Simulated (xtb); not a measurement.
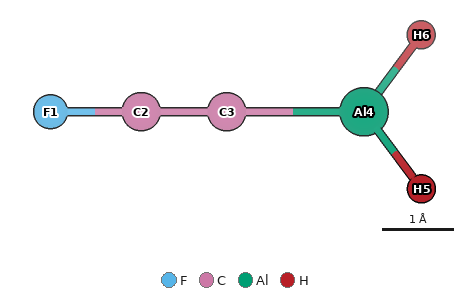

Figure 1. The structure as given in the input (ball-and-stick view, seen at a tilt; atoms are numbered from 1 in the order of the input). Sticks mark near contacts. Bond lengths as drawn: Al–C 1.95 Å, Al–H 1.55 Å, C–C 1.21 Å and C–F 1.29 Å.

# C2H2AlF: geometry relaxation (part 1 of 2)

C2H2AlF, SMILES FC#[C][AlH2], computed with GFN0-xTB (xtb 6.7.1).

The geometry comes from this level: GFN2-xTB.

The program's output:
```
* xtb version 6.7.1
   ID    Z sym.   atoms
    1    9 F      1
    2    6 C      2, 3
    3   13 Al     4
    4    1 H      5, 6

           -------------------------------------------------
          |                Calculation Setup                |
           -------------------------------------------------

          program call               : xtb -o tight --gfn 0 --parallel 1 -- struc.xyz
          coordinate file            : struc.xyz
          omp threads                :                     1

           -------------------------------------------------
          |                 G F N 0 - x T B                 |
           -------------------------------------------------

      * Hamiltonian:
        H0-scaling (s, p, d)           2.000000    2.486800    2.270000
        zeta-weighting                 1.000000
      * Dispersion:
        s8                             2.850000
        a1                             0.800000
        a2                             4.600000
        s9                             0.000000
      * Repulsion:
        kExp                           1.500000
        rExp                           1.000000
      * Coulomb:
        alpha                          0.000000
        third order                    atomic
        anisotropic                    false
      * Polar bond correction:
        rad-shift                      0.053700
        strength                      -0.012900
        en-exp                         3.484700
        en-scale                       0.509700

          ...................................................
          :                      SETUP                      :
          :.................................................:
          :  # basis functions                  26          :
          :  # atomic orbitals                  25          :
          :  # shells                           13          :
          :  # electrons                        20          :
          :  electronic temp.          300.0000000     K    :
          :  accuracy                    1.0000000          :
          :  -> integral cutoff          0.2500000E+02      :
          :  -> integral neglect         0.1000000E-07      :
          ...................................................
  Checking positiv definite overlap ...  done.

         #    Occupation            Energy/Eh            Energy/eV
      -------------------------------------------------------------
         1        2.0000           -0.8255485             -22.4643
       ...           ...                  ...                  ...
         4        2.0000           -0.5177131             -14.0877
         5        2.0000           -0.5151758             -14.0186
         6        2.0000           -0.4840071             -13.1705
         7        2.0000           -0.4823078             -13.1243
         8        2.0000           -0.4689550             -12.7609
         9        2.0000           -0.4247021             -11.5567
        10        2.0000           -0.4228279             -11.5057 (HOMO)
        11                         -0.2552825              -6.9466 (LUMO)
        12                         -0.2408441              -6.5537
        13                         -0.2299957              -6.2585
        14                         -0.1696962              -4.6177
        15                         -0.1421638              -3.8685
       ...                                ...                  ...
        25                          1.6926047              46.0581
      -------------------------------------------------------------
                  HL-Gap            0.1675454 Eh            4.5591 eV
             Fermi-level            0.0000000 Eh            0.0000 eV

 EHT (total)                   0 d,  0 h,  0 min,  0.002 sec
 EHT setup                      ...        0 min,  0.000 sec (  3.689%)
 Coordination number            ...        0 min,  0.000 sec (  2.076%)
 EEQ model density              ...        0 min,  0.000 sec (  1.522%)
 D4 Dispersion                  ...        0 min,  0.000 sec (  6.983%)
 Integral evaluation            ...        0 min,  0.001 sec ( 27.378%)
 Cholesky factorization         ...        0 min,  0.000 sec (  2.230%)
 Zeroth order Hamiltonian       ...        0 min,  0.000 sec ( 13.431%)
 Gradient calculation           ...        0 min,  0.001 sec ( 36.900%)

         :::::::::::::::::::::::::::::::::::::::::::::::::::::
         ::                     SUMMARY                     ::
         :::::::::::::::::::::::::::::::::::::::::::::::::::::
         :: total energy             -10.532901620513 Eh    ::
         :: gradient norm              0.063524374191 Eh/a0 ::
         :: HOMO-LUMO gap              4.559142352325 eV    ::
         ::.................................................::
         :: H0 energy                -10.607750183554 Eh    ::
         :: repulsion energy           0.143700270514 Eh    ::
         :: electrostat energy        -0.054959919693 Eh    ::
         :: -> Gsolv                   0.000000000000 Eh    ::
         ::    -> Gsasa                0.000000000000 Eh    ::
         ::    -> Gshift               0.000000000000 Eh    ::
         :: dispersion energy         -0.000992465158 Eh    ::
         :: short-range corr.         -0.012899322622 Eh    ::
         :: add. restraining           0.000000000000 Eh    ::
         :: total charge              -0.000000000000 e     ::
         :::::::::::::::::::::::::::::::::::::::::::::::::::::

      -----------------------------------------------------------
     |                   =====================                   |
     |                        A N C O P T                        |
     |                   =====================                   |
     |               Approximate Normal Coordinate               |
     |                Rational Function Optimizer                |
      -----------------------------------------------------------
      -----------------------------------------------------------
     |                   =====================                   |
     |                        A N C O P T                        |
     |                   =====================                   |
     |               Approximate Normal Coordinate               |
     |                Rational Function Optimizer                |
      -----------------------------------------------------------

          ...................................................
          :                      SETUP                      :
          :.................................................:
          :   optimization level             tight          :
          :   max. optcycles                   200          :
          :   ANC micro-cycles                  20          :
          :   degrees of freedom                12          :
          :.................................................:
          :   RF solver                   davidson          :
          :   write xtbopt.log                true          :
          :   linear?                        false          :
          :   energy convergence         0.1000000E-05 Eh   :
          :   grad. convergence          0.8000000E-03 Eh/α :
          :   maxmium RF displ.          1.0000000          :
          :   Hlow (freq-cutoff)         0.1000000E-01      :
          :   Hmax (freq-cutoff)         5.0000000          :
          :   S6 in model hess.         20.0000000          :
          ...................................................

generating ANC from exact Hessian ...
Using Lindh-Hessian (1995)
 Shifting diagonal of input Hessian by    1.0264161044619179E-002
 Lowest  eigenvalues of input Hessian
    0.010000    0.000000    0.000000    0.000000    0.000000    0.000000
    0.000000    0.010428    0.010540    0.020622    0.022734    0.108972
    0.140773    0.409693    0.446176    0.668432    1.006489    2.618684
 Highest eigenvalues
    0.140773    0.409693    0.446176    0.668432    1.006489    2.618684

........................................................................
.............................. CYCLE    1 ..............................
........................................................................
     Diagonalization            ...        0 min,  0.000 sec
 * total energy  :   -10.5329016 Eh     change        0.0000000E+00 Eh
   gradient norm :     0.0635244 Eh/α   predicted     0.0000000E+00 (   0.00%)
   displ. norm   :     0.1213438 α      lambda       -0.3322224E-02
   maximum displ.:     0.1082274 α      in ANC's #7, #5, #12, ...

........................................................................
.............................. CYCLE    2 ..............................
........................................................................
     Diagonalization            ...        0 min,  0.000 sec
 * total energy  :   -10.5353821 Eh     change       -0.2480526E-02 Eh
   gradient norm :     0.0283196 Eh/α   predicted    -0.1685571E-02 ( -32.05%)
   displ. norm   :     0.1257471 α      lambda       -0.1610175E-02
   maximum displ.:     0.1089614 α      in ANC's #7, #5, #8, ...

........................................................................
.............................. CYCLE    3 ..............................
........................................................................
     Diagonalization            ...        0 min,  0.000 sec
 * total energy  :   -10.5361080 Eh     change       -0.7258932E-03 Eh
   gradient norm :     0.0053655 Eh/α   predicted    -0.8178190E-03 (  12.66%)
   displ. norm   :     0.0338786 α      lambda       -0.4809376E-04
   maximum displ.:     0.0216509 α      in ANC's #2, #1, #7, ...

........................................................................
.............................. CYCLE    4 ..............................
........................................................................
     Diagonalization            ...        0 min,  0.000 sec
 * total energy  :   -10.5361223 Eh     change       -0.1428201E-04 Eh
   gradient norm :     0.0014472 Eh/α   predicted    -0.2407349E-04 (  68.56%)
   displ. norm   :     0.0566208 α      lambda       -0.3318316E-04
   maximum displ.:     0.0381786 α      in ANC's #1, #2, #7, ...

........................................................................
.............................. CYCLE    5 ..............................
........................................................................
     Diagonalization            ...        0 min,  0.000 sec
 * total energy  :   -10.5360959 Eh     change        0.2644826E-04 Eh
   gradient norm :     0.0042746 Eh/α   predicted    -0.1661629E-04 (-162.83%)
   displ. norm   :     0.0243924 α      lambda       -0.5129494E-04
   maximum displ.:     0.0156918 α      in ANC's #2, #1, #7, ...

........................................................................
.............................. CYCLE    6 ..............................
........................................................................
     Diagonalization            ...        0 min,  0.000 sec
 * total energy  :   -10.5361287 Eh     change       -0.3286781E-04 Eh
   gradient norm :     0.0010164 Eh/α   predicted    -0.2566210E-04 ( -21.92%)
   displ. norm   :     0.0189798 α      lambda       -0.7059273E-05
   maximum displ.:     0.0136919 α      in ANC's #2, #1, #7, ...

........................................................................
.............................. CYCLE    7 ..............................
........................................................................
     Diagonalization            ...        0 min,  0.000 sec
 * total energy  :   -10.5361316 Eh     change       -0.2887681E-05 Eh
   gradient norm :     0.0003826 Eh/α   predicted    -0.3529076E-05 (  22.21%)
   displ. norm   :     0.0060182 α      lambda       -0.1005613E-05
   maximum displ.:     0.0046348 α      in ANC's #1, #2, #4, ...

........................................................................
.............................. CYCLE    8 ..............................
........................................................................
     Diagonalization            ...        0 min,  0.000 sec
 * total energy  :   -10.5361324 Eh     change       -0.7639374E-06 Eh
   gradient norm :     0.0000808 Eh/α   predicted    -0.5023316E-06 ( -34.24%)
   displ. norm   :     0.0009130 α      lambda       -0.1255298E-07
   maximum displ.:     0.0006491 α      in ANC's #2, #1, #6, ...

   *** GEOMETRY OPTIMIZATION CONVERGED AFTER 8 ITERATIONS ***

------------------------------------------------------------------------
 total energy gain   :        -0.0032308 Eh       -2.0273 kcal/mol
 total RMSD          :         0.0940440 a0        0.0498 Å
 total power (kW/mol):        -1.0602989 (step) -589.9253 (real)
```

Time and hardware: the xtb run behind this (6 atoms in its input) took 0.06 s (wall time) on one thread of Intel Xeon Platinum 8488C (Sapphire Rapids). The command was `xtb -o tight --gfn 0 --parallel 1 -- struc.xyz > xtb.out 2> xtb.err`. The host was shared, so the time is rough.
